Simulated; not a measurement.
Molecular dynamics, with input and output: HfHClOF2 (part 1 of 2)

- system: HfHClOF2
- method: RKS PBE/def2-SVP

It belongs to a series of runs on one base structure; here: dynamics from the start. Figures and captions count atoms from 1; the log counts them from 0 in places.

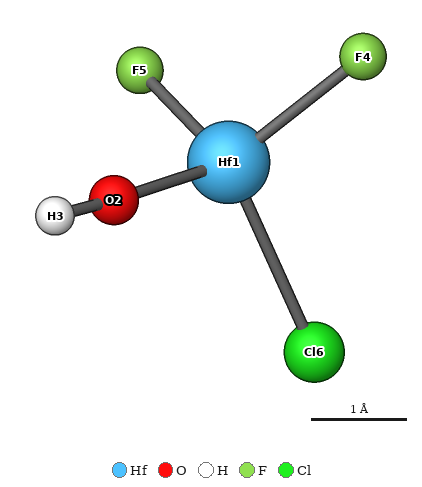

Fig. 1: The structure as given in the input (ball-and-stick view, seen at a tilt; atoms are numbered from 1 in the order of the input). Sticks mark near contacts.

**Input file**
```yaml
crystal:
  periodic: [false, false, false]
  atoms:
    - { symbol: Hf, position_ang: [-0.108478, -0.063083, -0.053755] }
    - { symbol: O, position_ang: [-0.355143, -0.108419, 1.840767] }
    - { symbol: H, position_ang: [-0.466442, -0.096198, 2.799879] }
    - { symbol: F, position_ang: [1.768091, -0.009361, -0.44703] }
    - { symbol: F, position_ang: [-0.912754, 1.528533, -0.759994] }
    - { symbol: Cl, position_ang: [-1.087173, -1.973472, -1.060569] }
basis:
  gaussian: { orbitals: def2-SVP }
hamiltonian:
  xc: pbe
md:
  timestep: 0.5
  n_steps: 100
  ensemble: nvt_langevin
  temperature: 500.0
  initial_velocities: maxwell_boltzmann
  seed: 204448
  friction: 0.001
```

Launch command:
```bash
dft run input.yaml --threads 1 --pin off --max-ram 2048MiB --backend cpu --events-out ev --progress --plain --runs-dir out
```

**Log**
```
Engine: dft, aarch64-unknown-linux-gnu
Functional definition: PBE
  parameter kappa = 0.804
  parameter beta = 0.06672455060314922
  exchange = pbe_x(kappa = kappa, mu = beta*pi^2/3)
  correlation = pbe_c(beta = beta)
1006 factors; their error is unknown
mean field evaluation 1: about -21303.9408 eV, gradient 7.6e1 eV
mean field evaluation 2: about -21187.9170 eV, gradient 2.5e2 eV
mean field evaluation 4: about -21313.2055 eV, gradient 1.7e1 eV
mean field evaluation 8: about -21313.7813 eV, gradient 1.7e-1 eV
mean field evaluation 16: about -21313.6979 eV, gradient 2.2e-3 eV
mean field -21313.69791042 eV, -783.2639512647 hartree, gradient 6.0e-5 eV, S^2 0.000000; 0 other end points of the search recorded, 0 dependent functions left out
the calculation of the forces begins
reference -21313.69798190 eV, -783.2639538916 hartree; 28, 28 occupied and 69, 69 virtual orbitals, 1006 factors
md step     0: t =     0.00 fs  T =   416.7 K  F+E_penalty+E_count = -21313.69791042 eV  E_kin = 0.323150 eV  (28 SCF iters)
these checks for a lower state are left out or cut short: starts, cluster_reference, orbital_swaps, neighbouring_geometries, increment
1006 factors; their error is unknown
mean field -21313.69672875 eV, -783.2639078390 hartree, gradient 7.8e-6 eV, S^2 0.000000; 0 other end points of the search recorded, 0 dependent functions left out
the calculation of the forces begins
reference -21313.69680022 eV, -783.2639104656 hartree; 28, 28 occupied and 69, 69 virtual orbitals, 1006 factors
md step     1: t =     0.50 fs  T =   416.0 K  F+E_penalty+E_count = -21313.69672875 eV  E_kin = 0.322653 eV  (30 SCF iters)
[... from here on the SCF iterations and repeated set-up lines of each step are left out, up to the last step ...]
md step     2: t =     1.00 fs  T =   410.5 K  F+E_penalty+E_count = -21313.69319973 eV  E_kin = 0.318353 eV  (29 SCF iters)
md step     3: t =     1.50 fs  T =   405.1 K  F+E_penalty+E_count = -21313.68787410 eV  E_kin = 0.314155 eV  (30 SCF iters)
md step     4: t =     2.00 fs  T =   400.5 K  F+E_penalty+E_count = -21313.68293817 eV  E_kin = 0.310636 eV  (30 SCF iters)
md step     5: t =     2.50 fs  T =   402.9 K  F+E_penalty+E_count = -21313.67992592 eV  E_kin = 0.312475 eV  (30 SCF iters)
md step     6: t =     3.00 fs  T =   400.6 K  F+E_penalty+E_count = -21313.67900452 eV  E_kin = 0.310679 eV  (30 SCF iters)
md step     7: t =     3.50 fs  T =   406.5 K  F+E_penalty+E_count = -21313.67955159 eV  E_kin = 0.315256 eV  (30 SCF iters)
md step     8: t =     4.00 fs  T =   414.3 K  F+E_penalty+E_count = -21313.68045854 eV  E_kin = 0.321301 eV  (30 SCF iters)
md step     9: t =     4.50 fs  T =   411.3 K  F+E_penalty+E_count = -21313.68043276 eV  E_kin = 0.318974 eV  (30 SCF iters)
md step    10: t =     5.00 fs  T =   401.2 K  F+E_penalty+E_count = -21313.67830767 eV  E_kin = 0.311168 eV  (30 SCF iters)
md step    11: t =     5.50 fs  T =   390.4 K  F+E_penalty+E_count = -21313.67400223 eV  E_kin = 0.302792 eV  (30 SCF iters)
md step    12: t =     6.00 fs  T =   383.2 K  F+E_penalty+E_count = -21313.66839884 eV  E_kin = 0.297192 eV  (30 SCF iters)
md step    13: t =     6.50 fs  T =   382.2 K  F+E_penalty+E_count = -21313.66276781 eV  E_kin = 0.296430 eV  (30 SCF iters)
md step    14: t =     7.00 fs  T =   364.7 K  F+E_penalty+E_count = -21313.65854737 eV  E_kin = 0.282860 eV  (30 SCF iters)
md step    15: t =     7.50 fs  T =   377.8 K  F+E_penalty+E_count = -21313.65601139 eV  E_kin = 0.293044 eV  (30 SCF iters)
md step    16: t =     8.00 fs  T =   381.5 K  F+E_penalty+E_count = -21313.65413001 eV  E_kin = 0.295863 eV  (30 SCF iters)
md step    17: t =     8.50 fs  T =   380.0 K  F+E_penalty+E_count = -21313.65149860 eV  E_kin = 0.294685 eV  (30 SCF iters)
md step    18: t =     9.00 fs  T =   380.2 K  F+E_penalty+E_count = -21313.64708986 eV  E_kin = 0.294837 eV  (49 SCF iters)
md step    19: t =     9.50 fs  T =   370.1 K  F+E_penalty+E_count = -21313.64100716 eV  E_kin = 0.287008 eV  (30 SCF iters)
md step    20: t =    10.00 fs  T =   360.7 K  F+E_penalty+E_count = -21313.63420478 eV  E_kin = 0.279763 eV  (30 SCF iters)
md step    21: t =    10.50 fs  T =   352.1 K  F+E_penalty+E_count = -21313.62801111 eV  E_kin = 0.273066 eV  (30 SCF iters)
md step    22: t =    11.00 fs  T =   351.0 K  F+E_penalty+E_count = -21313.62329025 eV  E_kin = 0.272207 eV  (29 SCF iters)
md step    23: t =    11.50 fs  T =   348.2 K  F+E_penalty+E_count = -21313.62022296 eV  E_kin = 0.270044 eV  (30 SCF iters)
md step    24: t =    12.00 fs  T =   347.1 K  F+E_penalty+E_count = -21313.61857455 eV  E_kin = 0.269219 eV  (30 SCF iters)
md step    25: t =    12.50 fs  T =   346.2 K  F+E_penalty+E_count = -21313.61757029 eV  E_kin = 0.268526 eV  (30 SCF iters)
md step    26: t =    13.00 fs  T =   348.2 K  F+E_penalty+E_count = -21313.61620669 eV  E_kin = 0.270061 eV  (31 SCF iters)
md step    27: t =    13.50 fs  T =   335.2 K  F+E_penalty+E_count = -21313.61391824 eV  E_kin = 0.259971 eV  (31 SCF iters)
md step    28: t =    14.00 fs  T =   328.8 K  F+E_penalty+E_count = -21313.61036045 eV  E_kin = 0.255012 eV  (31 SCF iters)
md step    29: t =    14.50 fs  T =   313.5 K  F+E_penalty+E_count = -21313.60556919 eV  E_kin = 0.243151 eV  (31 SCF iters)
md step    30: t =    15.00 fs  T =   302.8 K  F+E_penalty+E_count = -21313.60032377 eV  E_kin = 0.234807 eV  (31 SCF iters)
md step    31: t =    15.50 fs  T =   296.4 K  F+E_penalty+E_count = -21313.59565792 eV  E_kin = 0.229899 eV  (30 SCF iters)
md step    32: t =    16.00 fs  T =   285.9 K  F+E_penalty+E_count = -21313.59236557 eV  E_kin = 0.221744 eV  (30 SCF iters)
md step    33: t =    16.50 fs  T =   285.8 K  F+E_penalty+E_count = -21313.59048449 eV  E_kin = 0.221618 eV  (30 SCF iters)
md step    34: t =    17.00 fs  T =   279.3 K  F+E_penalty+E_count = -21313.58926942 eV  E_kin = 0.216602 eV  (30 SCF iters)
md step    35: t =    17.50 fs  T =   279.2 K  F+E_penalty+E_count = -21313.58782870 eV  E_kin = 0.216547 eV  (30 SCF iters)
md step    36: t =    18.00 fs  T =   273.7 K  F+E_penalty+E_count = -21313.58508212 eV  E_kin = 0.212281 eV  (30 SCF iters)
md step    37: t =    18.50 fs  T =   261.1 K  F+E_penalty+E_count = -21313.58063654 eV  E_kin = 0.202531 eV  (30 SCF iters)
md step    38: t =    19.00 fs  T =   253.6 K  F+E_penalty+E_count = -21313.57548846 eV  E_kin = 0.196676 eV  (32 SCF iters)
md step    39: t =    19.50 fs  T =   252.9 K  F+E_penalty+E_count = -21313.57097690 eV  E_kin = 0.196132 eV  (32 SCF iters)
md step    40: t =    20.00 fs  T =   253.0 K  F+E_penalty+E_count = -21313.56824126 eV  E_kin = 0.196201 eV  (32 SCF iters)
md step    41: t =    20.50 fs  T =   252.0 K  F+E_penalty+E_count = -21313.56741387 eV  E_kin = 0.195448 eV  (32 SCF iters)
md step    42: t =    21.00 fs  T =   256.7 K  F+E_penalty+E_count = -21313.56784139 eV  E_kin = 0.199122 eV  (32 SCF iters)
md step    43: t =    21.50 fs  T =   256.1 K  F+E_penalty+E_count = -21313.56844134 eV  E_kin = 0.198609 eV  (31 SCF iters)
md step    44: t =    22.00 fs  T =   259.5 K  F+E_penalty+E_count = -21313.56784384 eV  E_kin = 0.201270 eV  (31 SCF iters)
md step    45: t =    22.50 fs  T =   256.5 K  F+E_penalty+E_count = -21313.56512890 eV  E_kin = 0.198965 eV  (31 SCF iters)
md step    46: t =    23.00 fs  T =   251.7 K  F+E_penalty+E_count = -21313.56018601 eV  E_kin = 0.195195 eV  (31 SCF iters)
md step    47: t =    23.50 fs  T =   248.8 K  F+E_penalty+E_count = -21313.55423134 eV  E_kin = 0.192991 eV  (31 SCF iters)
md step    48: t =    24.00 fs  T =   233.4 K  F+E_penalty+E_count = -21313.54902285 eV  E_kin = 0.181027 eV  (31 SCF iters)
md step    49: t =    24.50 fs  T =   229.6 K  F+E_penalty+E_count = -21313.54611043 eV  E_kin = 0.178037 eV  (31 SCF iters)
md step    50: t =    25.00 fs  T =   228.8 K  F+E_penalty+E_count = -21313.54615153 eV  E_kin = 0.177485 eV  (49 SCF iters)
md step    51: t =    25.50 fs  T =   238.1 K  F+E_penalty+E_count = -21313.54753421 eV  E_kin = 0.184659 eV  (31 SCF iters)
md step    52: t =    26.00 fs  T =   235.9 K  F+E_penalty+E_count = -21313.54778329 eV  E_kin = 0.182983 eV  (31 SCF iters)
md step    53: t =    26.50 fs  T =   220.1 K  F+E_penalty+E_count = -21313.54557565 eV  E_kin = 0.170677 eV  (31 SCF iters)
md step    54: t =    27.00 fs  T =   209.3 K  F+E_penalty+E_count = -21313.54111055 eV  E_kin = 0.162288 eV  (32 SCF iters)
md step    55: t =    27.50 fs  T =   206.7 K  F+E_penalty+E_count = -21313.53548926 eV  E_kin = 0.160276 eV  (32 SCF iters)
md step    56: t =    28.00 fs  T =   193.9 K  F+E_penalty+E_count = -21313.52995081 eV  E_kin = 0.150363 eV  (32 SCF iters)
md step    57: t =    28.50 fs  T =   185.0 K  F+E_penalty+E_count = -21313.52538292 eV  E_kin = 0.143490 eV  (32 SCF iters)
md step    58: t =    29.00 fs  T =   176.5 K  F+E_penalty+E_count = -21313.52265412 eV  E_kin = 0.136853 eV  (32 SCF iters)
md step    59: t =    29.50 fs  T =   180.0 K  F+E_penalty+E_count = -21313.52199982 eV  E_kin = 0.139604 eV  (32 SCF iters)
md step    60: t =    30.00 fs  T =   174.7 K  F+E_penalty+E_count = -21313.52218085 eV  E_kin = 0.135524 eV  (32 SCF iters)
md step    61: t =    30.50 fs  T =   172.2 K  F+E_penalty+E_count = -21313.52183873 eV  E_kin = 0.133577 eV  (31 SCF iters)
md step    62: t =    31.00 fs  T =   166.8 K  F+E_penalty+E_count = -21313.51985750 eV  E_kin = 0.129371 eV  (31 SCF iters)
md step    63: t =    31.50 fs  T =   165.7 K  F+E_penalty+E_count = -21313.51597436 eV  E_kin = 0.128482 eV  (31 SCF iters)
md step    64: t =    32.00 fs  T =   161.6 K  F+E_penalty+E_count = -21313.51097300 eV  E_kin = 0.125358 eV  (31 SCF iters)
md step    65: t =    32.50 fs  T =   152.2 K  F+E_penalty+E_count = -21313.50643420 eV  E_kin = 0.118028 eV  (31 SCF iters)
md step    66: t =    33.00 fs  T =   153.3 K  F+E_penalty+E_count = -21313.50351388 eV  E_kin = 0.118893 eV  (31 SCF iters)
md step    67: t =    33.50 fs  T =   150.5 K  F+E_penalty+E_count = -21313.50219480 eV  E_kin = 0.116693 eV  (31 SCF iters)
md step    68: t =    34.00 fs  T =   147.9 K  F+E_penalty+E_count = -21313.50213760 eV  E_kin = 0.114677 eV  (31 SCF iters)
md step    69: t =    34.50 fs  T =   147.9 K  F+E_penalty+E_count = -21313.50248892 eV  E_kin = 0.114712 eV  (31 SCF iters)
md step    70: t =    35.00 fs  T =   152.3 K  F+E_penalty+E_count = -21313.50203361 eV  E_kin = 0.118147 eV  (31 SCF iters)
md step    71: t =    35.50 fs  T =   151.5 K  F+E_penalty+E_count = -21313.50017487 eV  E_kin = 0.117477 eV  (31 SCF iters)
md step    72: t =    36.00 fs  T =   147.0 K  F+E_penalty+E_count = -21313.49704598 eV  E_kin = 0.113986 eV  (31 SCF iters)
md step    73: t =    36.50 fs  T =   143.4 K  F+E_penalty+E_count = -21313.49363647 eV  E_kin = 0.111248 eV  (31 SCF iters)
md step    74: t =    37.00 fs  T =   146.3 K  F+E_penalty+E_count = -21313.49127894 eV  E_kin = 0.113502 eV  (31 SCF iters)
md step    75: t =    37.50 fs  T =   146.3 K  F+E_penalty+E_count = -21313.49088360 eV  E_kin = 0.113461 eV  (31 SCF iters)
md step    76: t =    38.00 fs  T =   148.0 K  F+E_penalty+E_count = -21313.49244157 eV  E_kin = 0.114792 eV  (31 SCF iters)
md step    77: t =    38.50 fs  T =   153.7 K  F+E_penalty+E_count = -21313.49524449 eV  E_kin = 0.119181 eV  (30 SCF iters)
md step    78: t =    39.00 fs  T =   160.1 K  F+E_penalty+E_count = -21313.49846915 eV  E_kin = 0.124145 eV  (30 SCF iters)
md step    79: t =    39.50 fs  T =   166.5 K  F+E_penalty+E_count = -21313.50123815 eV  E_kin = 0.129132 eV  (30 SCF iters)
md step    80: t =    40.00 fs  T =   164.8 K  F+E_penalty+E_count = -21313.50277478 eV  E_kin = 0.127806 eV  (30 SCF iters)
md step    81: t =    40.50 fs  T =   167.7 K  F+E_penalty+E_count = -21313.50327983 eV  E_kin = 0.130070 eV  (30 SCF iters)
md step    82: t =    41.00 fs  T =   163.4 K  F+E_penalty+E_count = -21313.50357387 eV  E_kin = 0.126731 eV  (50 SCF iters)
md step    83: t =    41.50 fs  T =   167.4 K  F+E_penalty+E_count = -21313.50464803 eV  E_kin = 0.129794 eV  (31 SCF iters)
md step    84: t =    42.00 fs  T =   173.0 K  F+E_penalty+E_count = -21313.50716902 eV  E_kin = 0.134140 eV  (30 SCF iters)
md step    85: t =    42.50 fs  T =   176.4 K  F+E_penalty+E_count = -21313.51101167 eV  E_kin = 0.136771 eV  (31 SCF iters)
md step    86: t =    43.00 fs  T =   185.2 K  F+E_penalty+E_count = -21313.51518149 eV  E_kin = 0.143658 eV  (31 SCF iters)
md step    87: t =    43.50 fs  T =   191.6 K  F+E_penalty+E_count = -21313.51865437 eV  E_kin = 0.148602 eV  (31 SCF iters)
md step    88: t =    44.00 fs  T =   193.4 K  F+E_penalty+E_count = -21313.52089347 eV  E_kin = 0.149998 eV  (31 SCF iters)
md step    89: t =    44.50 fs  T =   190.7 K  F+E_penalty+E_count = -21313.52209167 eV  E_kin = 0.147918 eV  (31 SCF iters)
md step    90: t =    45.00 fs  T =   194.5 K  F+E_penalty+E_count = -21313.52301631 eV  E_kin = 0.150823 eV  (31 SCF iters)
md step    91: t =    45.50 fs  T =   203.2 K  F+E_penalty+E_count = -21313.52418493 eV  E_kin = 0.157562 eV  (31 SCF iters)
md step    92: t =    46.00 fs  T =   195.9 K  F+E_penalty+E_count = -21313.52593825 eV  E_kin = 0.151968 eV  (30 SCF iters)
md step    93: t =    46.50 fs  T =   210.6 K  F+E_penalty+E_count = -21313.52843081 eV  E_kin = 0.163339 eV  (30 SCF iters)
md step    94: t =    47.00 fs  T =   213.4 K  F+E_penalty+E_count = -21313.53171045 eV  E_kin = 0.165517 eV  (30 SCF iters)
md step    95: t =    47.50 fs  T =   208.8 K  F+E_penalty+E_count = -21313.53576026 eV  E_kin = 0.161966 eV  (30 SCF iters)
md step    96: t =    48.00 fs  T =   209.9 K  F+E_penalty+E_count = -21313.53999720 eV  E_kin = 0.162755 eV  (30 SCF iters)
md step    97: t =    48.50 fs  T =   213.7 K  F+E_penalty+E_count = -21313.54340649 eV  E_kin = 0.165768 eV  (30 SCF iters)
md step    98: t =    49.00 fs  T =   209.4 K  F+E_penalty+E_count = -21313.54537545 eV  E_kin = 0.162433 eV  (30 SCF iters)
md step    99: t =    49.50 fs  T =   206.1 K  F+E_penalty+E_count = -21313.54601001 eV  E_kin = 0.159841 eV  (30 SCF iters)
these checks for a lower state are left out or cut short: starts, cluster_reference, orbital_swaps, neighbouring_geometries, increment
1006 factors; their error is unknown
mean field -21313.54592547 eV, -783.2583659207 hartree, gradient 8.2e-6 eV, S^2 0.000000; 0 other end points of the search recorded, 0 dependent functions left out
the calculation of the forces begins
reference -21313.54599699 eV, -783.2583685491 hartree; 28, 28 occupied and 69, 69 virtual orbitals, 1006 factors
1006 factors; their error is unknown
mean field evaluation 800: about -21313.6254 eV, gradient 8.0e-5 eV
mean field -21313.54592547 eV, -783.2583659207 hartree, gradient 8.3e-6 eV, S^2 0.000000; 1 other end points of the search recorded, 0 dependent functions left out
the calculation of the forces begins
reference -21313.54599699 eV, -783.2583685491 hartree; 28, 28 occupied and 69, 69 virtual orbitals, 1006 factors
md step   100: t =    50.00 fs  T =   204.5 K  F+E_penalty+E_count = -21313.54592547 eV  E_kin = 0.158639 eV  (49 SCF iters)
```

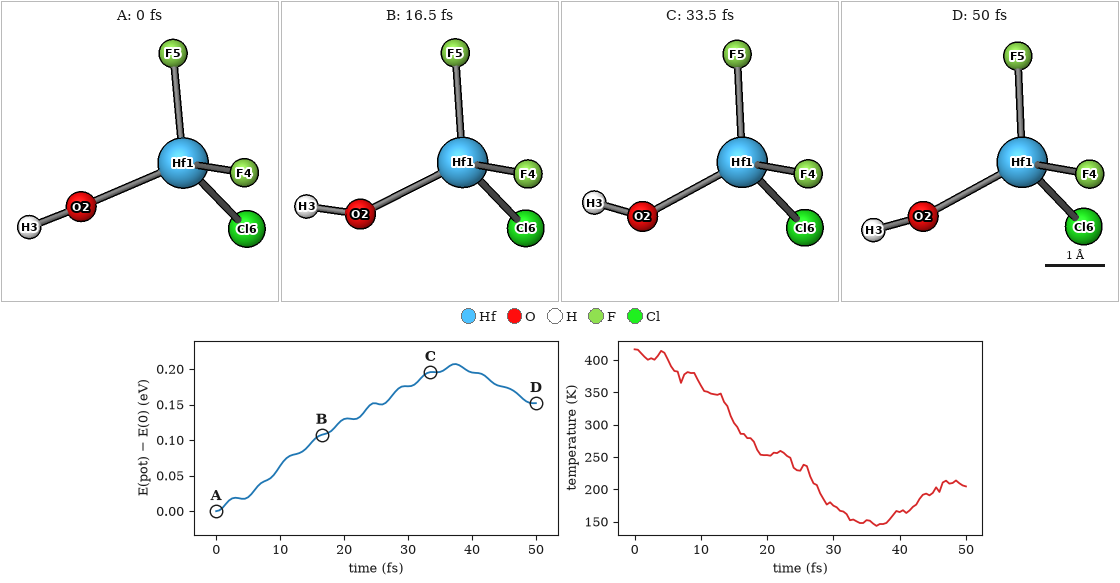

Fig. 2: Frames of the molecular dynamics (ball-and-stick, seen at a tilt) above the curves, on which the letters mark them. The trajectory kept here has 101 frames over 50 fs. The temperature starts at 417 K, ranges from 143 to 417 K and averages 181 K over the second half. The potential energy ends 0.152 eV above its first value. After an unweighted best fit of the last frame on the first, the root-mean-square displacement is 0.24 Å.

```
Total energy: -21313.54599699 eV, -783.2583685491 hartree
Atom 0 at    -0.093571    -0.006343    -0.047547 Å, force    -0.282292    -0.795981    -0.165108 eV/Å
Atom 1 at    -0.565378    -0.163134     1.809086 Å, force     0.450478     0.346502    -0.234543 eV/Å
Atom 2 at    -1.192162    -0.190424     2.533234 Å, force    -0.259011    -0.016895     0.445407 eV/Å
Atom 3 at     1.769590    -0.026596    -0.519091 Å, force     0.199616     0.130223     0.183708 eV/Å
Atom 4 at    -1.053597     1.330547    -1.005358 Å, force    -0.125367     0.461352    -0.063171 eV/Å
Atom 5 at    -1.032460    -2.000708    -0.860871 Å, force     0.016575    -0.125200    -0.166293 eV/Å
Dipole moment:    -0.148907     0.203891     0.563596 e Å
```

Time and hardware: the PBE/def2-SVP dynamics run behind this (6 atoms in its input) took 6.6 min (wall time) on one thread of Arm Neoverse V2, with a peak memory of 0.18 GiB. The host was shared, and the program was a development build.
